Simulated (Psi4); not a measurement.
# UCCSD/cc-pVTZ run of PH (SMILES [PH])

What is the vertical ionisation energy of PH at UCCSD/cc-pVTZ? 

Program for the calculation: Psi4 1.11.

2 further runs of the same task are left out: 1 that didn't finish, 1 set aside as unsound or not needed.

## (1) The molecule

PH: 2 atoms, total charge 0, spin state triplet. SMILES: `[PH]`. The shape is that of a PBE0-D4/def2-TZVP optimisation.

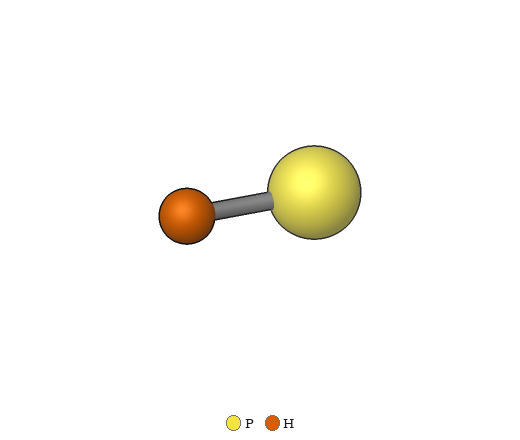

The structure, seen from a chosen angle (phosphorus yellow, hydrogen orange).

## (2) A single-point energy at UCCSD/cc-pVTZ

calc.in

```
memory 1.6 GB

molecule {
  0 3
  P
  H 1 R2

  R2 = 1.42829
  symmetry c1
  no_reorient
  no_com
}

set {
  basis cc-pVTZ
  reference uhf
  puream true
  e_convergence 1e-09
  d_convergence 1e-08
  scf_type pk
  num_frozen_docc 5
  maxiter 100
}

result, w = energy("ccsd", return_wfn=True)
print_variables()
```

The run is started by

```bash
$ psi4 -n 1 calc.in calc.out
```

calc.out:

```text
[...]
  Running in c1 symmetry.
[...]
  Nuclear repulsion =    5.557455530774563
[...]
  Multiplicity = 3
[...]
  Nalpha       = 9
  Nbeta        = 7
[...]
    Number of basis functions: 48
[...]
   @UHF iter   1:  -341.28150241548508   -6.04467e-01   2.79802e-03 ADIIS/DIIS
[...]
   @UHF iter  12:  -341.29769969668575   -6.25278e-13   2.74177e-09 DIIS
[...]
   @S^2 Observed:                2.027044270E+00
[...]
    Orbital Energies [Eh]
    ---------------------
    Alpha Occupied:
       1A    -79.968888     2A     -7.511689     3A     -5.413249
       4A     -5.413249     5A     -5.397732     6A     -0.849433
       7A     -0.473900     8A     -0.385622     9A     -0.385622
    Alpha Virtual:
      10A      0.146420    11A      0.284453    12A      0.388140
      13A      0.388140    14A      0.398777    15A      0.398777
      16A      0.407175    17A      0.407175    18A      0.408042
      19A      0.527024    20A      0.742590    21A      0.997716
      22A      0.997716    23A      1.273911    24A      1.489400
      25A      1.489400    26A      1.493866    27A      1.493866
[...]
  @UHF Final Energy:  -341.29769969668575
   => Energetics <=
    Nuclear Repulsion Energy =              5.5574555307745630
    One-Electron Energy =                -483.1806016142028284
    Two-Electron Energy =                 136.3254463867424988
    Total Energy =                       -341.2976996966857541
  UHF NO Occupations:
  HONO-2 :    7  A 1.9871349
  HONO-1 :    8  A 1.0000000
[...]
 Multipole Moments:
 ------------------------------------------------------------------------------------
     Multipole            Electronic (a.u.)      Nuclear  (a.u.)        Total (a.u.)
 ------------------------------------------------------------------------------------
 L = 1.  Multiply by 2.5417464519 to convert [e a0] to [Debye]
 Dipole X            :          0.0000000            0.0000000            0.0000000
 Dipole Y            :          0.0000000            0.0000000            0.0000000
 Dipole Z            :         -1.1270860            1.3381952            0.2111092
 Magnitude           :                                                    0.2111092
[...]
      * MP2 total energy                      = -341.403982126171513
[...]
      * CCSD total energy                     = -341.427960725414152
[...]
```

It took 6 s on 1 thread of Intel Xeon Platinum 8488C (Sapphire Rapids), shared host; peak memory 0.39 GiB.

## (3) The doublet cation at the same level

job.py

```python
import psi4

psi4.set_memory('1600 MB')
psi4.set_num_threads(1)
psi4.set_output_file('run.log', False)

geom = psi4.geometry("""
1 2
P      0.000000     0.000000    -0.014610
H      0.000000     0.000000     1.413680
symmetry c1
no_reorient
no_com
""")

psi4.set_options({
    'basis': 'cc-pVTZ',
    'reference': 'uhf',
    'puream': True,
    'e_convergence': 1e-09,
    'd_convergence': 1e-08,
    'scf_type': 'pk',
    'num_frozen_docc': 5,
    'maxiter': 100,
})

result, w = psi4.energy('ccsd', molecule=geom, return_wfn=True)
print('E =', round(result, 9))
for k, v in sorted(psi4.core.scalar_variables().items()):
    print(f'{k:45s} {v:18.10f}')
```

The run is started by

```bash
$ python job.py
```

run.log:

```text
[...]
  Running in c1 symmetry.
[...]
  Nuclear repulsion =    5.557455530774563
[...]
  Multiplicity = 2
[...]
  Nalpha       = 8
  Nbeta        = 7
[...]
    Number of basis functions: 48
[...]
   @UHF iter   1:  -340.90277917549957   -2.25744e-01   3.99045e-03 ADIIS/DIIS
[...]
   @UHF iter  12:  -340.94271766919530   -9.09495e-13   3.52998e-09 DIIS
[...]
   @S^2 Observed:                7.666266681E-01
[...]
    Orbital Energies [Eh]
    ---------------------
    Alpha Occupied:
       1A    -80.364581     2A     -7.898869     3A     -5.802046
       4A     -5.786663     5A     -5.784066     6A     -1.141023
       7A     -0.783547     8A     -0.708257
    Alpha Virtual:
       9A     -0.327072    10A     -0.100529    11A      0.038230
      12A      0.111249    13A      0.129590    14A      0.130862
      15A      0.131608    16A      0.135777    17A      0.143039
      18A      0.153410    19A      0.275036    20A      0.460741
      21A      0.717200    22A      0.721014    23A      0.987133
      24A      1.154235    25A      1.154320    26A      1.161227
[...]
  @UHF Final Energy:  -340.94271766919530
   => Energetics <=
    Nuclear Repulsion Energy =              5.5574555307745630
    One-Electron Energy =                -477.3385623744591726
    Two-Electron Energy =                 130.8383891744892935
    Total Energy =                       -340.9427176691953036
  UHF NO Occupations:
  HONO-2 :    6  A 1.9996898
  HONO-1 :    7  A 1.9919696
[...]
 Multipole Moments:
 ------------------------------------------------------------------------------------
     Multipole            Electronic (a.u.)      Nuclear  (a.u.)        Total (a.u.)
 ------------------------------------------------------------------------------------
 L = 1.  Multiply by 2.5417464519 to convert [e a0] to [Debye]
 Dipole X            :          0.0000000            0.0000000            0.0000000
 Dipole Y            :          0.0000000            0.0000000            0.0000000
 Dipole Z            :         -1.8201384            2.2573345            0.4371962
 Magnitude           :                                                    0.4371962
[...]
      * MP2 total energy                      = -341.032126188639495
[...]
      * CCSD total energy                     = -341.058076133106681
```

The script printed:

```text
E = -341.058076133
CC D1 DIAGNOSTIC                                    0.0000000000
CC D2 DIAGNOSTIC                                    0.0000000000
CC NEW D1 DIAGNOSTIC                                0.0000000000
CC T1 DIAGNOSTIC                                    0.0219315958
CCSD CORRELATION ENERGY                            -0.1153584639
CCSD DOUBLES ENERGY                                -0.1153584639
CCSD ITERATIONS                                    15.0000000000
CCSD OPPOSITE-SPIN CORRELATION ENERGY              -0.1029509302
CCSD SAME-SPIN CORRELATION ENERGY                  -0.0124075337
CCSD SINGLES ENERGY                                 0.0000000000
CCSD TOTAL ENERGY                                -341.0580761331
CURRENT CORRELATION ENERGY                         -0.1153584639
CURRENT ENERGY                                   -341.0580761331
CURRENT REFERENCE ENERGY                         -340.9427176692
DD SOLVATION ENERGY                                 0.0000000000
HF KINETIC ENERGY                                 340.8974591540
HF POTENTIAL ENERGY                              -681.8401768232
HF TOTAL ENERGY                                  -340.9427176692
HF VIRIAL RATIO                                     2.0001327628
MP2 CORRELATION ENERGY                             -0.0894085194
MP2 DOUBLES ENERGY                                 -0.0894085194
MP2 OPPOSITE-SPIN CORRELATION ENERGY               -0.0781301777
MP2 SAME-SPIN CORRELATION ENERGY                   -0.0112783417
MP2 SINGLES ENERGY                                 -0.0000000000
MP2 TOTAL ENERGY                                 -341.0321261886
NUCLEAR REPULSION ENERGY                            5.5574555308
ONE-ELECTRON ENERGY                              -477.3385623745
PCM POLARIZATION ENERGY                             0.0000000000
PE ENERGY                                           0.0000000000
SCF ITERATION ENERGY                             -340.9427176692
SCF ITERATIONS                                     12.0000000000
SCF TOTAL ENERGY                                 -340.9427176692
TWO-ELECTRON ENERGY                               130.8383891745
```

Wall time 6 s (1 thread of Intel Xeon Platinum 8488C (Sapphire Rapids), shared host); peak memory 0.39 GiB.

## (4) Summary of results

At UCCSD/cc-pVTZ, 5 core orbitals frozen:

| quantity | value |
| --- | --- |
| triplet PH: total energy | -341.42796 Eh |
| triplet PH: HOMO energy (Hartree–Fock orbitals) (highest over α and β) | -10.49 eV |
| triplet PH: LUMO energy (Hartree–Fock orbitals) (lowest over α and β) | 1.33 eV |
| triplet PH: correlation energy (5 core orbitals frozen) | -130.3 mEh |
| triplet PH: ⟨S²⟩ of the reference determinant | 2.027 |
| triplet PH: T1 diagnostic | 0.025 |
| doublet cation: total energy | -341.05808 Eh |
| doublet cation: HOMO energy (Hartree–Fock orbitals) (highest over α and β) | -19.27 eV |
| doublet cation: LUMO energy (Hartree–Fock orbitals) (lowest over α and β) | -8.90 eV |
| doublet cation: correlation energy (5 core orbitals frozen) | -115.4 mEh |
| doublet cation: ⟨S²⟩ of the reference determinant | 0.767 |
| doublet cation: T1 diagnostic | 0.022 |
| vertical ionisation energy (to the doublet cation) | 10.065 eV |

**Reading.** The vertical ionisation energy comes to 10.07 eV (971 kJ/mol).
